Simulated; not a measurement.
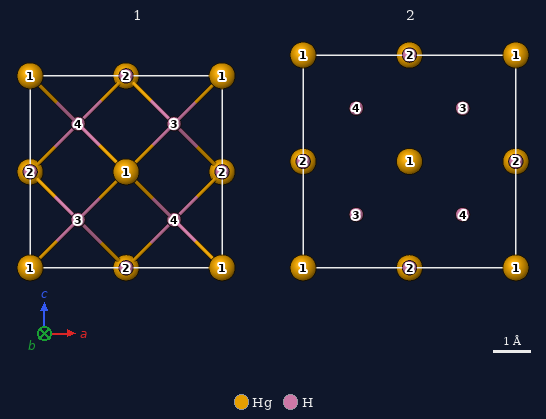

Two geometries of a crystal of HgH$_{3}$ (built on the BiF3 (D0_3)_225 type) (coarse preliminary run), drawn at one scale. One is the start of a relaxation, the other its converged end. Style: ball-and-stick. Shown: the conventional cell (4 times the calculation's cell), along the b axis. Lengths and directions refer to the drawn axes.

Level of theory: DFT PBE, scalar-relativistic, plane waves, PAW. Settings: plane-wave cutoff 420 eV; k-point mesh 6 × 6 × 6; occupations gaussian; smearing width 0.1 eV; no spin polarisation; cell and atoms relaxed; force threshold 0.04 eV/Å; at most 70 steps.

Which of the two is the end point?

Answer. Structure 1 is the relaxed one. Case: BiF3 (D0_3) type (Fm-3m, No. 225). No atom moves by more than 0.005 Å relative to the cell. The volume changes by −26.5 %, with a = b = c 5.826 → 5.258 Å (−9.8 %). Some distances before and after: Hg1–H3 2.523 → 2.277 Å. The space group stays Fm-3m (No. 225). Over 2 accepted moves (3 points after the start) the energy falls by 141 meV per atom. All forces vanish by symmetry, so only the cell relaxes. Pressure: −10.19 GPa at the start and −0.19 GPa at the end. The SCF was repeated once at an unchanged geometry on a basis and grid sized afresh for the cell, which shifted the energy by 1.4 meV per atom at most.

Time and hardware: the PBE cell relaxation behind this (4 atoms in its input) took 5 s on one thread of Intel Xeon Platinum 8488C (Sapphire Rapids), with a peak memory of 0.34 GiB. Command: `dft run input.yaml --threads 1 --pin off --max-ram 2560MiB --backend cpu --events-out ev --progress --plain --runs-dir out`. The host was shared, and the program was a development build.
